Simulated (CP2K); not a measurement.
# SiH2O2 (SMILES O[Si]O): B3LYP/6-31G(d) (spherical functions)

What is the vertical ionisation energy of SiH2O2 at B3LYP/6-31G* (spherical functions)? 

The calculation is run with CP2K 2026.2.

1 further run of the same task is left out (set aside as unsound or not needed).

## Step 1: Starting point

The species is SiH2O2 (5 atoms), meant as a singlet with charge 0. As SMILES, `O[Si]O`. The coordinates come from a PBE0-D4/def2-TZVP relaxation. This is one conformer, not always the lowest.

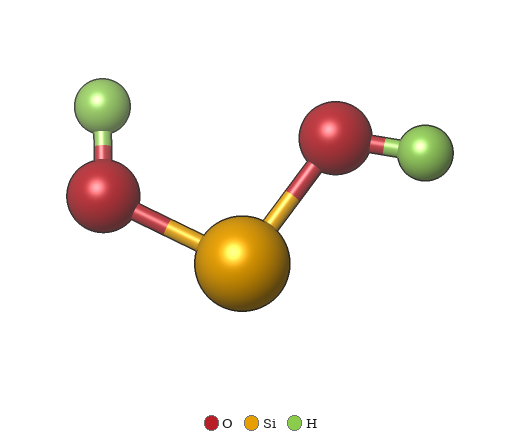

Viewed from a chosen angle; oxygen red, silicon amber, hydrogen green.

## Step 2: The energy at B3LYP/6-31G(d) (spherical functions)

molecule.inp reads:

```
&GLOBAL
  PROJECT molecule
  RUN_TYPE ENERGY
  PRINT_LEVEL MEDIUM
&END GLOBAL

&FORCE_EVAL
  METHOD QS
  &DFT
    BASIS_SET_FILE_NAME ./6_31gs.basis
    POTENTIAL_FILE_NAME POTENTIAL
    &QS
      METHOD GAPW
      EPS_DEFAULT 1.0E-10
    &END QS
    &MGRID
      CUTOFF 280
      REL_CUTOFF 50
      NGRIDS 4
    &END MGRID
    ! cluster boundary conditions
    &POISSON
      PERIODIC NONE
      POISSON_SOLVER MULTIPOLE
    &END POISSON
    &SCF
      SCF_GUESS ATOMIC
      EPS_SCF 1.0E-07
      MAX_SCF 100
      ADDED_MOS 5
      &DIAGONALIZATION
        ALGORITHM STANDARD
      &END DIAGONALIZATION
      &MIXING
        METHOD DIRECT_P_MIXING
        ALPHA 0.4
      &END MIXING
    &END SCF
    &XC
      &XC_FUNCTIONAL
        &HYB_GGA_XC_B3LYP
        &END HYB_GGA_XC_B3LYP
      &END XC_FUNCTIONAL
      ! exact exchange
      &HF
        FRACTION 0.2
        &SCREENING
          EPS_SCHWARZ 1.0E-10
        &END SCREENING
        &MEMORY
          MAX_MEMORY 1050
        &END MEMORY
      &END HF
    &END XC
    ! extra output
    &PRINT
      &MOMENTS
        PERIODIC F
        REFERENCE COM
        MAX_MOMENT 1
      &END MOMENTS
      &MO ON
        ENERGIES T
        OCCUPATION_NUMBERS T
        NDIGITS 6
        &EACH
          QS_SCF 0
        &END EACH
        ADD_LAST NUMERIC
      &END MO
      &LOWDIN ON
      &END LOWDIN
      &HIRSHFELD OFF
      &END HIRSHFELD
    &END PRINT
  &END DFT
  &SUBSYS
    ! vacuum box
    &CELL
      ABC 10.3 8.4 8.4
      PERIODIC NONE
    &END CELL
    &COORD
      O      3.477850     4.165600     4.059200
      Si     4.709050     3.479900     4.901900
      O      5.957050     4.458700     4.402800
      H      3.689150     4.920100     3.498100
      H      6.822150     4.258100     4.767600
    &END COORD
    &KIND O
      BASIS_SET 6-31Gs
      POTENTIAL ALL
      LEBEDEV_GRID 194
      RADIAL_GRID 100
    &END KIND
    &KIND Si
      BASIS_SET 6-31Gs
      POTENTIAL ALL
      LEBEDEV_GRID 194
      RADIAL_GRID 100
    &END KIND
    &KIND H
      BASIS_SET 6-31Gs
      POTENTIAL ALL
      LEBEDEV_GRID 194
      RADIAL_GRID 100
    &END KIND
  &END SUBSYS
&END FORCE_EVAL
```

On the command line:

```sh
OMP_NUM_THREADS=1 cp2k.psmp -i molecule.inp -o molecule.out
```

Standard output:

```text
CP2K| version string:                                       CP2K version 2026.2
[...]
 GLOBAL| Method name                                                        CP2K
[...]
 GLOBAL| Run type                                                         ENERGY
[...]
 DFT| Spin restricted Kohn-Sham (RKS) calculation                            RKS
 DFT| Multiplicity                                                             1
[...]
 DFT| Charge                                                                   0
[...]
 FUNCTIONAL| HYB_GGA_XC_B3LYP:
[...]
 QS| Method:                                                                GAPW
[...]
 QS| Density cutoff [a.u.]:                                                140.0
[...]
 QS| Relative density cutoff [a.u.]:                                        25.0
[...]
                             - Atoms:                                          5
[...]
                             - Spherical basis functions:                     50
[...]
 Number of electrons:                                                         32
[...]
     1 P_Mix/Diag. 0.40E+00    2.7     0.49935196      -441.4513820549 -4.41E+02
[...]
    14 DIIS/Diag.  0.18E-06    1.1     0.00000009      -441.1851231663 -1.71E-12
  *** SCF run converged in    14 steps ***
[...]
  Overlap energy of the core charge distribution:               0.00000014535953
  Self energy of the core charge distribution:               -274.30159561820341
  Core Hamiltonian energy:                                   -173.48495350899105
  Hartree energy:                                              76.72851831136104
  Exchange-correlation energy:                                -11.08816946058869
  Hartree-Fock Exchange energy:                                -7.51689497192803
[...]
                     Mulliken Population Analysis
 #  Atom  Element  Kind  Atomic population                           Net charge
       1     O        1          8.685292                             -0.685292
       2     Si       2         13.447891                              0.552109
       3     O        1          8.713282                             -0.713282
       4     H        3          0.579511                              0.420489
       5     H        3          0.574024                              0.425976
 # Total charge                             32.000000                 -0.000000
[...]
  Dipole moment [Debye]
    X=  0.1843389E+01 Y=  0.8633409E+00 Z= -0.2683987E+00  Total=      2.0531630
 ENERGY| Total FORCE_EVAL ( QS ) energy [hartree]           -441.185123166344169
[...]
```

It took 19 s on 1 thread of Arm Neoverse V1, shared host; peak memory 0.47 GiB.

## Step 3: The doublet cation

molecule.xyz reads:

```xyz
5

O     -1.443200    -0.105600    -0.275000
Si    -0.212000    -0.791300     0.567700
O      1.036000     0.187500     0.068600
H     -1.231900     0.648900    -0.836100
H      1.901100    -0.013100     0.433400
```

molecule.inp reads:

```
&GLOBAL
   PROJECT_NAME molecule
   RUN_TYPE ENERGY
   PRINT_LEVEL MEDIUM
&END GLOBAL

&FORCE_EVAL
   METHOD QUICKSTEP
   &DFT
      BASIS_SET_FILE_NAME ./6_31gs.basis
      POTENTIAL_FILE_NAME POTENTIAL
      CHARGE 1
      MULTIPLICITY 2
      UNRESTRICTED_KOHN_SHAM T
      &QS
         METHOD GAPW
         EPS_DEFAULT 1.0E-10
      &END QS
      &MGRID
         CUTOFF 280
         REL_CUTOFF 50
         NGRIDS 4
      &END MGRID
      &POISSON
         PERIODIC NONE
         POISSON_SOLVER MULTIPOLE
      &END POISSON
      &SCF
         SCF_GUESS ATOMIC
         EPS_SCF 1.0E-07
         MAX_SCF 150
         ADDED_MOS 5
         &DIAGONALIZATION
            ALGORITHM STANDARD
         &END DIAGONALIZATION
         &MIXING
            METHOD DIRECT_P_MIXING
            ALPHA 0.4
         &END MIXING
      &END SCF
      &XC
         &XC_FUNCTIONAL
            &HYB_GGA_XC_B3LYP
            &END HYB_GGA_XC_B3LYP
         &END XC_FUNCTIONAL
         &HF
            FRACTION 0.2
            &SCREENING
               EPS_SCHWARZ 1.0E-10
               SCREEN_ON_INITIAL_P F
            &END SCREENING
            &INTERACTION_POTENTIAL
               POTENTIAL_TYPE COULOMB
            &END INTERACTION_POTENTIAL
            &MEMORY
               MAX_MEMORY 1050
            &END MEMORY
         &END HF
      &END XC
      &PRINT
         &MOMENTS
            PERIODIC F
            REFERENCE COM
            MAX_MOMENT 1
         &END MOMENTS
         &MO ON
            ENERGIES T
            OCCUPATION_NUMBERS T
            NDIGITS 6
            &EACH
               QS_SCF 0
            &END EACH
            ADD_LAST NUMERIC
         &END MO
         &LOWDIN ON
         &END LOWDIN
         &HIRSHFELD OFF
         &END HIRSHFELD
         &MO_MOLDEN ON
            NDIGITS 8
         &END MO_MOLDEN
      &END PRINT
   &END DFT
   &SUBSYS
      &CELL
         ABC [angstrom] 10.3 8.4 8.4
         PERIODIC NONE
      &END CELL
      &TOPOLOGY
         COORD_FILE_NAME molecule.xyz
         COORD_FILE_FORMAT XYZ
         &CENTER_COORDINATES
         &END CENTER_COORDINATES
      &END TOPOLOGY
      &KIND O
         BASIS_SET 6-31Gs
         POTENTIAL ALL
         LEBEDEV_GRID 194
         RADIAL_GRID 100
      &END KIND
      &KIND Si
         BASIS_SET 6-31Gs
         POTENTIAL ALL
         LEBEDEV_GRID 194
         RADIAL_GRID 100
      &END KIND
      &KIND H
         BASIS_SET 6-31Gs
         POTENTIAL ALL
         LEBEDEV_GRID 194
         RADIAL_GRID 100
      &END KIND
   &END SUBSYS
&END FORCE_EVAL
```

On the command line:

```sh
OMP_NUM_THREADS=1 cp2k.psmp -i molecule.inp > molecule.out 2>&1
```

Standard output:

```text
CP2K| version string:                                       CP2K version 2026.2
[...]
 GLOBAL| Method name                                                        CP2K
[...]
 GLOBAL| Run type                                                         ENERGY
[...]
 DFT| Spin unrestricted (spin-polarized) Kohn-Sham calculation               UKS
 DFT| Multiplicity                                                             2
[...]
 DFT| Charge                                                                   1
[...]
 FUNCTIONAL| HYB_GGA_XC_B3LYP:
[...]
 QS| Method:                                                                GAPW
[...]
 QS| Density cutoff [a.u.]:                                                140.0
[...]
 QS| Relative density cutoff [a.u.]:                                        25.0
[...]
                             - Atoms:                                          5
[...]
                             - Spherical basis functions:                     50
[...]
 Number of electrons:                                                         16
[...]
     1 P_Mix/Diag. 0.40E+00    3.6     0.31606320      -433.2140978805 -4.33E+02
[...]
    20 DIIS/Diag.  0.92E-07    2.0     0.00000010      -440.8363941859  4.26E-12
  *** SCF run converged in    20 steps ***
[...]
  Overlap energy of the core charge distribution:               0.00000014535953
  Self energy of the core charge distribution:               -274.30159561820341
  Core Hamiltonian energy:                                   -173.88125485398109
  Hartree energy:                                              77.21868921370880
  Exchange-correlation energy:                                -10.82203924874990
  Hartree-Fock Exchange energy:                                -7.45525223872247
[...]
  Ideal and single determinant S**2 :                    0.750000       0.753741
[...]
                     Mulliken Population Analysis
 #  Atom  Element  Kind  Atomic population (alpha,beta) Net charge  Spin moment
       1     O        1         4.319550     4.276311    -0.595862     0.043239
       2     Si       2         6.786697     6.045351     1.167953     0.741346
       3     O        1         4.388325     4.180476    -0.568802     0.207849
       4     H        3         0.256843     0.242400     0.500757     0.014442
       5     H        3         0.248585     0.255462     0.495953    -0.006877
 # Total charge and spin       16.000000    15.000000     1.000000     1.000000
[...]
  Dipole moment [Debye]
    X=  0.2223395E+01 Y= -0.1345618E+01 Z=  0.1608304E+01  Total=      3.0562746
 ENERGY| Total FORCE_EVAL ( QS ) energy [hartree]           -440.836394185899394
[...]
```

Wall time 43 s (1 thread of Arm Neoverse V1, shared host); peak memory 0.58 GiB.

## Step 4: Summary of results

Level: B3LYP/6-31G* (spherical functions).

```
                                          quantity          value
                      singlet SiH2O2: total energy  -441.18512 Eh
                     singlet SiH2O2: dipole moment         2.05 D
                       singlet SiH2O2: HOMO energy       -6.68 eV
                       singlet SiH2O2: LUMO energy       -0.96 eV
                     singlet SiH2O2: HOMO–LUMO gap        5.72 eV
                      doublet cation: total energy  -440.83639 Eh
doublet cation: HOMO energy (highest over α and β)      -15.58 eV
 doublet cation: LUMO energy (lowest over α and β)      -12.25 eV
                              doublet cation: ⟨S²⟩          0.754
vertical ionisation energy (to the doublet cation)       9.489 eV
```

What this shows: Removing an electron at fixed nuclei costs 9.49 eV (219 kcal/mol). The negative HOMO energy of the first species, 6.68 eV, lies 2.81 eV below that difference.
